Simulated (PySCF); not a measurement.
# Run report: GaF$_{3}$, single-point calculation

System: GaF$_{3}$, SMILES [F][Ga]([F])[F].
Method: BP86/x2c-TZVPall, RKS, sfX2C (PySCF 2.14.0).

The geometry comes from this level: GFN2-xTB.

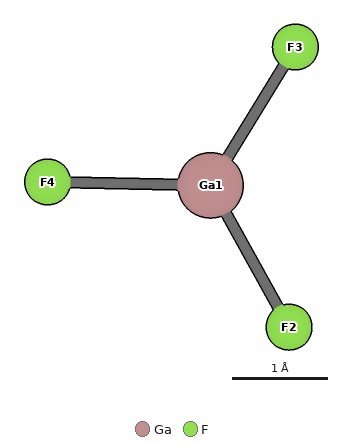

Fig. 1: The input geometry (ball-and-stick view, seen on its broad side; atoms are numbered from 1 in the order of the input). Sticks mark near contacts. Bond lengths as drawn: F–Ga 1.73 Å.

**The input (job.py)**
```python
from pyscf import gto, dft

mol = gto.M(
    atom=[
    ('Ga', (-0.000550, -0.000780, -0.000110)),
    ('F', (1.731690, -0.026300, 0.013140)),
    ('F', (-0.840770, 1.514130, -0.017200)),
    ('F', (-0.890370, -1.487050, 0.004170)),
],
    max_memory=1860,
    basis='x2c-tzvpall',
    verbose=3,
)

calc0 = dft.RKS(mol, xc='bp86')
calc0 = calc0.x2c()
calc0.grids.level = 4
calc0.conv_tol = 1e-10
calc0.kernel()
if not calc0.converged:
    calc0 = calc0.newton().run(calc0.mo_coeff, calc0.mo_occ)

e_tot = calc0.e_tot
print('E = %.10f Eh' % e_tot)
```

Hardware: 1 thread of Intel Xeon @ 2.50GHz (Skylake/Cascade Lake), 189 GiB of memory available, shared host.

Launched with:
```bash
OMP_NUM_THREADS=1 python job.py
```

**What the program printed**
```
converged SCF energy = -2244.21002203706
E = -2244.2100220371 Eh
```

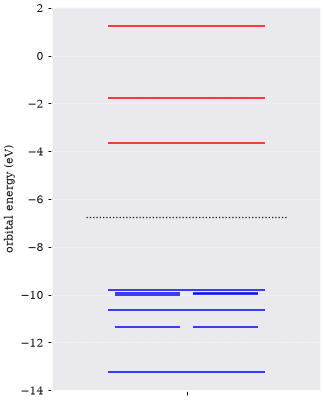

Fig. 2: Orbital energies near the frontier; the dotted line parts filled from empty levels, and levels within 0.02 eV of each other stand side by side. Highest filled −9.80 eV, lowest empty −3.68 eV, 6.12 eV apart.

**Key numbers**

```json
{"quantity": "outcome", "value": "converged"}
{"quantity": "total energy", "value": "−2244.210022 hartree"}
{"quantity": "basis functions", "value": "141"}
{"quantity": "HOMO", "value": "−9.80 eV"}
{"quantity": "LUMO", "value": "−3.68 eV"}
{"quantity": "dipole moment", "value": "0.01 D"}
{"quantity": "wall time", "value": "46 s"}
{"quantity": "peak memory", "value": "0.9 GiB"}
```
